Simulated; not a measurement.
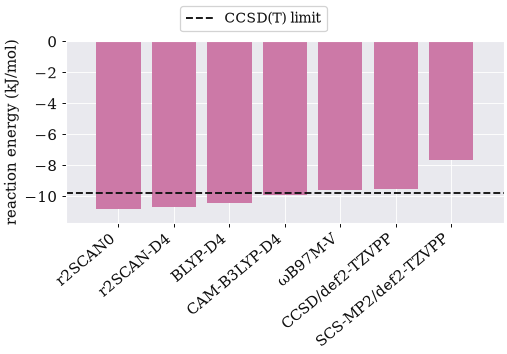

Electronic reaction energy of CH₇BSSi (CSB[SiH3]) + C₂H₈Si (CC[SiH3]) → C₂H₁₀Si₂ (CC[SiH2][SiH3]) + CH₅BS (BSC) (SMILES in brackets) at several levels (functionals in def2-TZVPP unless a basis is named), isolated molecules at PBE0-D4 triple-zeta geometries, minima by their frequencies, no zero-point or thermal terms. The line is frozen-core CCSD(T) at the basis limit (MP2 extrapolated from triple and quadruple zeta, plus CCSD(T) less MP2 in a smaller set). No dispersion term is added to r2SCAN0. The distance of CCSD/def2-TZVPP and SCS-MP2/def2-TZVPP to the limit includes basis error.

Q: What range do the values span, the line included?

A: From −10.8 kJ/mol (r2SCAN0) to −7.7 kJ/mol (SCS-MP2/def2-TZVPP).

Q: What do zero-point energy and temperature add?

A: Zero-point change 2.2 kJ/mol; at 298.15 K and 1 bar the CCSD(T) limit plus thermal terms gives an enthalpy of reaction of −7.7 and a free energy of −7.8 kJ/mol (harmonic PBE0-D4 modes, ideal gas).

Note: one conformer of each flexible molecule.
